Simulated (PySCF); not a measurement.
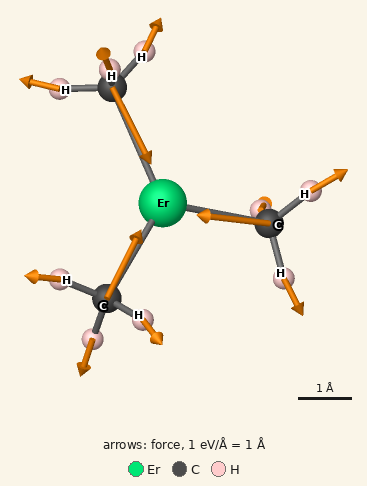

Starting geometry of C$_{3}$H$_{9}$Er with the computed forces as orange arrows. A ball-and-stick model, seen at a tilt.

These are results of RKS BP86, Er lcecp-1-SVP with ECP57, C def2-SVP, H def2-SVP; non-relativistic Hamiltonian with scalar-relativistic core potentials; density fitting in PySCF, not measurements. (symmetry kept (C3h))

### What follows when this structure is relaxed?

It isn't relaxed: the largest force vector, on C atoms, is 1.66 eV/Å. The final displacements follow the starting forces only in part (cosine between the two patterns 0.67). After 7 geometry steps the energy has fallen by 18.5 kJ/mol. The largest force component goes from 1.7 to 0.012 eV/Å. The largest moves after the best rigid fit, 0.054 Å, are those of H atoms. Largest moves by element: H 0.054 Å, C 0.042 Å. Er stays in place. Some distances before and after: C–Er 2.415 → 2.375 Å, C–H 1.090 → 1.119 Å. Among the angles between lasting bonds that change: H–C–H 109.5° → 104.4°, Er–C–H 109.5° → 114.5°, H–C–H 109.5° → 105.8°.

The PySCF run behind this (13 atoms in its input) needed 43 s of wall time on 2 threads of Arm Neoverse V1. The host was shared, so the time is rough.
